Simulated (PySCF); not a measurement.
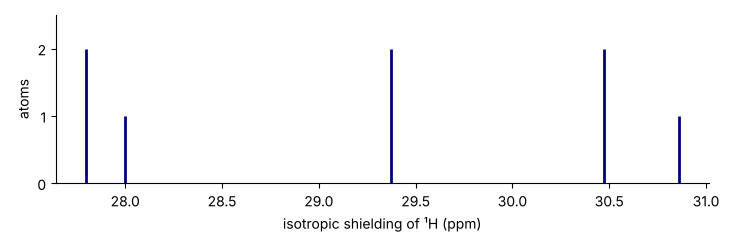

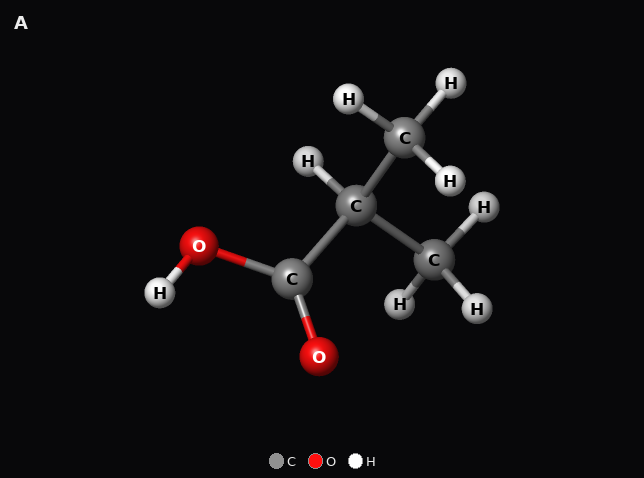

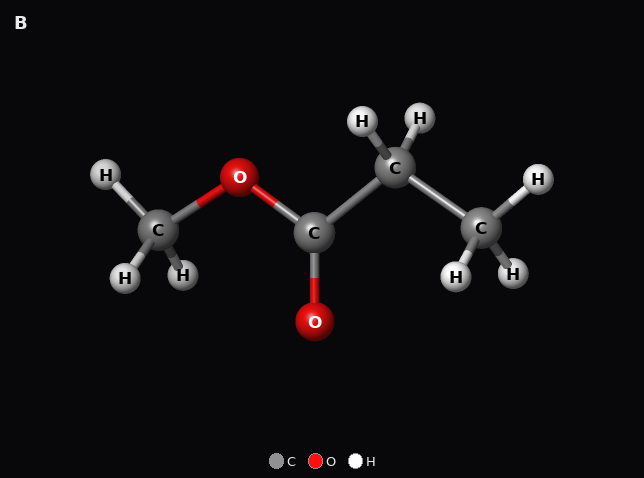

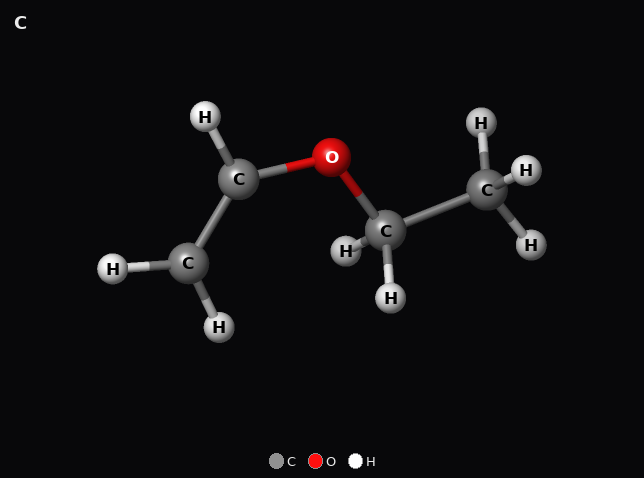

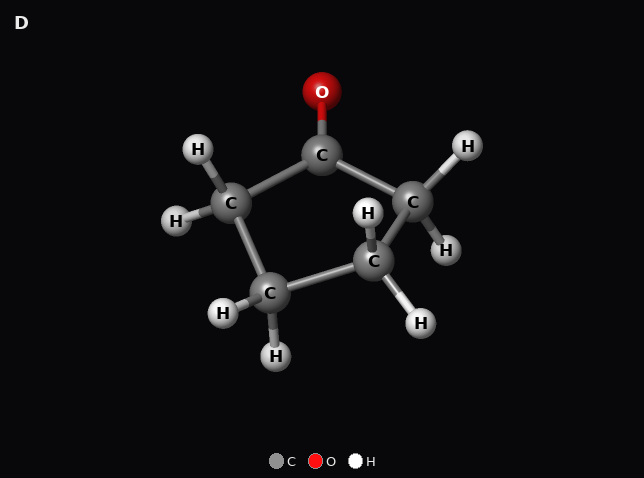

The sticks are computed shieldings of one of the molecules, for one fixed geometry (GFN2-xTB) with near-equal lines merged to their mean. Low shielding means a high chemical shift. Method: GIAO PBE0/pcSseg-1 NMR shielding, non-relativistic, gas phase (PySCF 2.14.0).

Question: Which molecule gives this pattern?

Answer: B, `CCC(=O)OC`. Its 8 H atoms give lines at 27.79 (2 atoms), 28.00, 29.37 (2 atoms), 30.47 (2 atoms), 30.86 ppm.

Run times: 4 timed runs behind this (PBE0/pcSseg-1 NMR shielding; inputs of 13 to 14 atoms) took 7.2 to 14 s of wall time each, on one thread (processor not recorded).
